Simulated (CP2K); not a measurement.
**CHNS (isothiocyanic acid): AM1**

Aim: the energy change on altering one bond length of CHNS (isothiocyanic acid) at AM1, from 2 runs. 

Program for the calculation: CP2K 2026.2.

4 further runs of the same task are left out: 4 that didn't finish.

### 1 The molecule

The species is CHNS (4 atoms), meant as a singlet with charge 0. As SMILES, `N=C=S`. The coordinates come from a PBE0-D4/def2-TZVP relaxation.

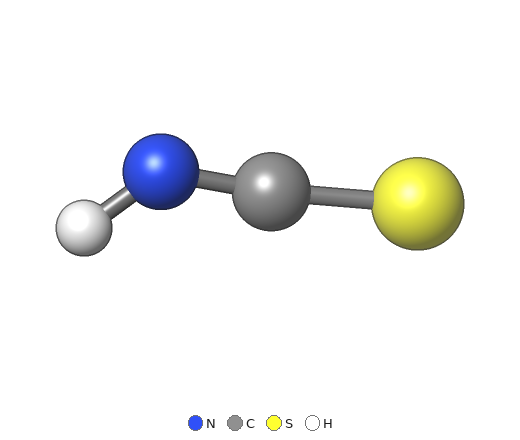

Viewed from a chosen angle; nitrogen blue, carbon grey, sulfur yellow, hydrogen white.

### 2 The energy at AM1

File gas.inp:

```
&GLOBAL
 PROJECT_NAME gas
 RUN_TYPE ENERGY
 PRINT_LEVEL MEDIUM
&END GLOBAL

&FORCE_EVAL
 METHOD Quickstep
 &DFT
  CHARGE 0
  MULTIPLICITY 1
  &QS
   METHOD AM1
   EPS_DEFAULT 1.0E-10
   &SE
    &COULOMB
     CUTOFF [angstrom] 50
     RC_RANGE [angstrom] 0
    &END COULOMB
    &EXCHANGE
     CUTOFF [angstrom] 50
     RC_RANGE [angstrom] 0
    &END EXCHANGE
   &END SE
  &END QS
  &POISSON
   PERIODIC NONE
   POISSON_SOLVER ANALYTIC
  &END POISSON
  &SCF
   SCF_GUESS ATOMIC
   EPS_SCF 1.0E-07
   MAX_SCF 100
   ADDED_MOS 8
   &DIAGONALIZATION
    ALGORITHM STANDARD
   &END DIAGONALIZATION
   &MIXING
    METHOD DIRECT_P_MIXING
    ALPHA 0.4
   &END MIXING
  &END SCF
  &PRINT
   &MOMENTS
    PERIODIC F
    REFERENCE COM
    MAX_MOMENT 1
   &END MOMENTS
   &MO ON
    ENERGIES T
    OCCUPATION_NUMBERS T
    NDIGITS 6
    &EACH
     QS_SCF 0
    &END EACH
    ADD_LAST NUMERIC
   &END MO
   &HIRSHFELD OFF
   &END HIRSHFELD
  &END PRINT
 &END DFT
 ! atoms, cell and kinds
 &SUBSYS
  ! vacuum box
  &CELL
   ABC [angstrom] 14.4 14 13.6
   PERIODIC NONE
  &END CELL
  &COORD
   N     -0.250070     0.634650    -0.475270
   C      0.306250    -0.206190     0.170680
   S      1.162880    -1.237190     0.975330
   H     -1.219070     0.808720    -0.670740
  &END COORD
  &TOPOLOGY
   &CENTER_COORDINATES
   &END CENTER_COORDINATES
  &END TOPOLOGY
 &END SUBSYS
&END FORCE_EVAL
```

Command:

```console
$ OMP_NUM_THREADS=1 cp2k.psmp gas.inp > gas.out
```

Log:

```text
CP2K| version string:                                       CP2K version 2026.2
[...]
 GLOBAL| Method name                                                        CP2K
[...]
 GLOBAL| Run type                                                         ENERGY
[...]
 *** WARNING in qs_environment.F:2210 :: More added MOs requested than     ***
 *** available. The full set of unoccupied MOs will be used. Use           ***
 *** 'ADDED_MOS -1' to always use all available MOs and to get rid of this ***
[...]
                             - Atoms:                                          4
[...]
                             - Spherical basis functions:                     13
[...]
 Number of electrons:                                                         16
[...]
     1 P_Mix/Diag. 0.40E+00    0.0     0.70596816       -16.3962508166 -1.64E+01
[...]
    19 DIIS/Diag.  0.28E-07    0.0     0.00000006       -19.9331940039 -3.20E-14
  *** SCF run converged in    19 steps ***
  Core-core repulsion energy [eV]:                            618.06222510635087
  Core Hamiltonian energy [eV]:                              -874.57577233397365
  Two-electron integral energy [eV]:                         -571.79249260059214
  Electronic energy [eV]:                                   -1160.47201863426972
  Total energy [eV]:                                         -542.40979352791885
  Atomic reference energy [eV]:                               543.80152425058805
  Heat of formation [kcal/mol]:                                32.09407544204511
[...]
 SE_DIPOLE| Moment [Debye]          2.56712589      -0.94641223       0.86741183
 SE_DIPOLE| Derivative [a.u.]       0.00000000       0.00000000       0.00000000
 ENERGY| Total FORCE_EVAL ( QS ) energy [hartree]            -19.933194003921667
[...]
```

Wall time 0.32 s (1 thread of Arm Neoverse V1, shared host).

### 3 The distorted shape, same level

File qs.inp:

```
&GLOBAL
  PROJECT_NAME qs
  RUN_TYPE ENERGY
  PRINT_LEVEL MEDIUM
&END GLOBAL

&FORCE_EVAL
  METHOD QS
  &DFT
    # Quickstep
    &QS
      METHOD AM1
      EPS_DEFAULT 1.0E-10
      &SE
        &COULOMB
          CUTOFF [angstrom] 50
          RC_RANGE [angstrom] 0
        &END COULOMB
        &EXCHANGE
          CUTOFF [angstrom] 50
          RC_RANGE [angstrom] 0
        &END EXCHANGE
      &END SE
    &END QS
    # isolated system
    &POISSON
      PERIODIC NONE
      POISSON_SOLVER ANALYTIC
    &END POISSON
    # SCF settings
    &SCF
      SCF_GUESS ATOMIC
      EPS_SCF 1.0E-07
      MAX_SCF 100
      ADDED_MOS 8
      &DIAGONALIZATION
        ALGORITHM STANDARD
      &END DIAGONALIZATION
      &MIXING
        METHOD DIRECT_P_MIXING
        ALPHA 0.4
      &END MIXING
    &END SCF
    # extra output
    &PRINT
      &MOMENTS
        PERIODIC F
        REFERENCE COM
        MAX_MOMENT 1
      &END MOMENTS
      &MO ON
        ENERGIES T
        OCCUPATION_NUMBERS T
        NDIGITS 6
        &EACH
          QS_SCF 0
        &END EACH
        ADD_LAST NUMERIC
      &END MO
      &HIRSHFELD OFF
      &END HIRSHFELD
    &END PRINT
  &END DFT
  # atoms, cell and kinds
  &SUBSYS
    # vacuum box
    &CELL
      ABC 14.5 14.1 13.7
      PERIODIC NONE
    &END CELL
    &COORD
      N     -0.104708     0.608537    -0.445947
      C      0.451612    -0.232303     0.200003
      S      1.308242    -1.263303     1.004653
      H     -1.219070     0.808720    -0.670740
    &END COORD
    &TOPOLOGY
      &CENTER_COORDINATES
      &END CENTER_COORDINATES
    &END TOPOLOGY
  &END SUBSYS
&END FORCE_EVAL
```

Command:

```console
$ OMP_NUM_THREADS=1 cp2k.psmp -i qs.inp -o qs.out
```

Log:

```text
CP2K| version string:                                       CP2K version 2026.2
[...]
 GLOBAL| Method name                                                        CP2K
[...]
 GLOBAL| Run type                                                         ENERGY
[...]
 *** WARNING in qs_environment.F:2210 :: More added MOs requested than     ***
 *** available. The full set of unoccupied MOs will be used. Use           ***
 *** 'ADDED_MOS -1' to always use all available MOs and to get rid of this ***
[...]
                             - Atoms:                                          4
[...]
                             - Spherical basis functions:                     13
[...]
 Number of electrons:                                                         16
[...]
     1 P_Mix/Diag. 0.40E+00    0.0     0.69041440       -16.4664862596 -1.65E+01
[...]
    19 DIIS/Diag.  0.41E-07    0.0     0.00000006       -19.9165858667 -1.81E-13
  *** SCF run converged in    19 steps ***
  Core-core repulsion energy [eV]:                            610.97036070822230
  Core Hamiltonian energy [eV]:                              -873.84279889056586
  Two-electron integral energy [eV]:                         -558.17084989796126
  Electronic energy [eV]:                                   -1152.92822383954649
  Total energy [eV]:                                         -541.95786313132407
  Atomic reference energy [eV]:                               543.80152425058805
  Heat of formation [kcal/mol]:                                42.51583879511988
[...]
 SE_DIPOLE| Moment [Debye]          2.93019206      -1.07281177       0.98472192
 SE_DIPOLE| Derivative [a.u.]       0.00000000       0.00000000       0.00000000
 ENERGY| Total FORCE_EVAL ( QS ) energy [hartree]            -19.916585866717877
[...]
```

It took 0.32 s on 1 thread of Arm Neoverse V1, shared host.

### 4 Results

At AM1:

| quantity | value |
| --- | --- |
| first shape: total energy | -19.93319 Eh |
| first shape: dipole moment | 2.87 D |
| first shape: HOMO energy | -9.41 eV |
| first shape: LUMO energy | -0.51 eV |
| first shape: HOMO–LUMO gap | 8.90 eV |
| first shape: heat of formation | 32.1 kcal/mol |
| distorted shape: total energy | -19.91659 Eh |
| distorted shape: dipole moment | 3.27 D |
| distorted shape: HOMO energy | -9.31 eV |
| distorted shape: LUMO energy | -0.66 eV |
| distorted shape: HOMO–LUMO gap | 8.65 eV |
| distorted shape: heat of formation | 42.5 kcal/mol |
| energy change with the N1–H4 bond stretched from 1.004 to 1.154 Å | 0.452 eV |

What this shows: With the N1–H4 bond stretched from 1.004 to 1.154 Å the energy rises by 0.45 eV (10.4 kcal/mol). The first shape isn't relaxed at this level, so the change isn't measured from a minimum.
